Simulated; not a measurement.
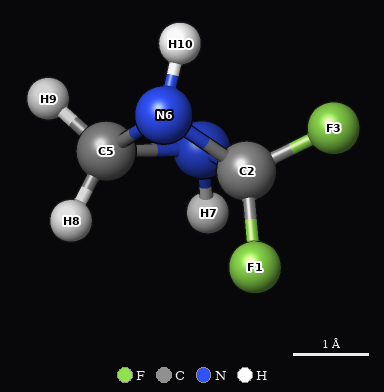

This is the input geometry for a relaxation of C2H4F2N2 (coarse preliminary run). The picture is a ball-and-stick view, seen at a tilt.

The start comes from a force field.

Method: RKS PBE-D4/def2-SVP.

Input
```yaml
crystal:
  periodic: [false, false, false]
  atoms:
    - {symbol: F, position_ang: [0.241900, -1.845400, 0.594300]}
    - {symbol: C, position_ang: [0.632700, -0.735000, -0.092600]}
    - {symbol: F, position_ang: [1.722600, -1.023500, -0.774000]}
    - {symbol: N, position_ang: [-0.309100, -0.059600, -0.885000]}
    - {symbol: C, position_ang: [-0.710400, 0.692000, 0.297700]}
    - {symbol: N, position_ang: [0.692500, 0.517700, 0.665800]}
    - {symbol: H, position_ang: [-1.075500, -0.731100, -1.140100]}
    - {symbol: H, position_ang: [-1.388800, 0.240800, 0.990700]}
    - {symbol: H, position_ang: [-1.006900, 1.752800, 0.181000]}
    - {symbol: H, position_ang: [1.284100, 1.140000, 0.165200]}
basis:
  gaussian: {orbitals: def2-SVP}
hamiltonian: {xc: pbe, dispersion: d4}
relax: {f_tol: 0.03, max_steps: 200}
```

> Where does the relaxation end?

The largest move after the best rigid fit is that of H10, 0.66 Å. By element the largest moves are H 0.66 Å, F 0.51 Å, N 0.39 Å, C 0.12 Å. Among the contacts that change: C2–F3 1.317 → 1.371 Å, C5–H8 1.070 → 1.114 Å, N6–H10 0.994 → 1.026 Å, C2–N6 1.466 → 1.434 Å. Among the angles between lasting bonds that change: C5–N4–H7 109.0° → 118.5°, N4–C2–N6 84.7° → 93.2°, C2–N6–H10 107.4° → 115.8°. Among other motions, torsion angles change about C5–N6 by about 35°, C2–N6 by about 35°, N4–C5 by about 25°. The energy falls by 1.090 eV in 7 geometry steps. Largest force component: 4.8 eV/Å at the start, 0.023 eV/Å at the end. The run took about 19 core-seconds on a shared host.

The structure at the end:

```xyz
10

F     0.6541   -1.9753    0.3238
C     0.6395   -0.7014   -0.1827
F     1.7316   -0.6492   -1.0098
N    -0.5992   -0.3093   -0.7901
C    -0.7001    0.7760    0.2063
N     0.5796    0.3406    0.8014
H    -1.3341   -1.0246   -0.8114
H    -1.5639    0.6984    0.9053
H    -0.6907    1.7948   -0.2440
H     1.3663    0.9988    0.8040
```

After the run, drawn alike:

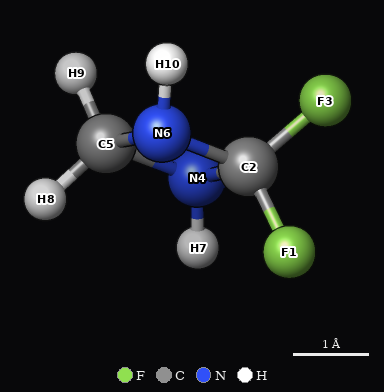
